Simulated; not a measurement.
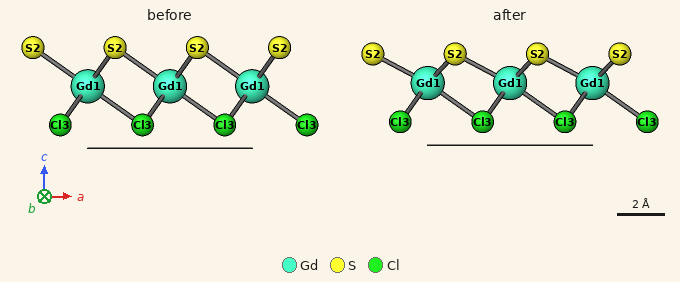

The structure of a slab of composition GdSCl (coarse preliminary run) before (left) and after (right) a relaxation, at one scale.

Style: ball-and-stick. Shown: the 2 × 1 repeat of the cell, outlined in the plane, without the vacuum, along the b axis.

Computed with DFT PBE+D3(BJ), scalar-relativistic, plane waves, PAW.

Input file:
```yaml
crystal:
  lattice:
    - [4.04490112, 0.0, 0.0]
    - [-2.02245056, 3.5029871257, 0.0]
    - [0.0, 0.0, 32.0]
  atoms:
    - { symbol: Gd, position: [0.0, 0.0, 0.5], spin: 7.6 }
    - { symbol: S, position: [0.3333333333, 0.6666666667, 0.5514674251] }
    - { symbol: Cl, position: [0.6666666667, 0.3333333333, 0.4485325749] }
  periodic: [true, true, false]
basis:
  ecutwfc: 420
kpoints:
  mp_grid: { grid: [6, 6, 1] }
hamiltonian:
  xc: pbe
  dispersion: d3bj
scf:
  occupations: { method: gaussian, width: 0.1 }
  lower_state_search: "off"
output:
  forces: true
  stress: true
  eigenvalues: true
  populations: true
magnetization:
  spin_polarized: true
relax:
  adjacent_minimum: "off"
  f_tol: 0.05
  max_steps: 80
  cell: { stress_2d_tol: 0.02 }
```

Run as
```bash
dft run input.yaml --threads 4 --pin off --max-ram 10240MiB --backend cpu --events-out ev --progress --plain --runs-dir out
```

Summarise the run.

Over 4 accepted moves (5 points after the start) the energy falls by 0.528 eV per cell of the calculation. The largest force component goes from 2.5 to 0.0026 eV/Å. At 1 point the geometry stayed and the basis and grid were re-selected for the new cell (energy shift of less than 0.05 meV per cell of the calculation at most each time). The atom that moves furthest relative to the cell and the layer's centre is S2 (0.27 Å along the normal (−c)). Largest moves by element: S 0.27 Å, Gd 0.14 Å, Cl 0.13 Å. In the plane the drawn cell goes a 8.090 → 8.101 Å (+0.1 %), b 4.045 → 4.050 Å (+0.1 %). Near-neighbour distances that change, for instance: Gd1–S2 2.858 → 2.648 Å, Gd1–Cl3 2.858 → 2.862 Å. Bond angles that change, for instance: S2–Gd1–S2 90.1° → 99.8°, Gd1–S2–Gd1 90.1° → 99.8°, S2–Gd1–Cl3 180.0° → 172.7°.

The PBE+D3(BJ) cell relaxation behind this (3 atoms in its input) took 33 s on 4 threads of Arm Neoverse V1, with a peak memory of 0.85 GiB. The host was shared, so the time is rough. The program was a development build.
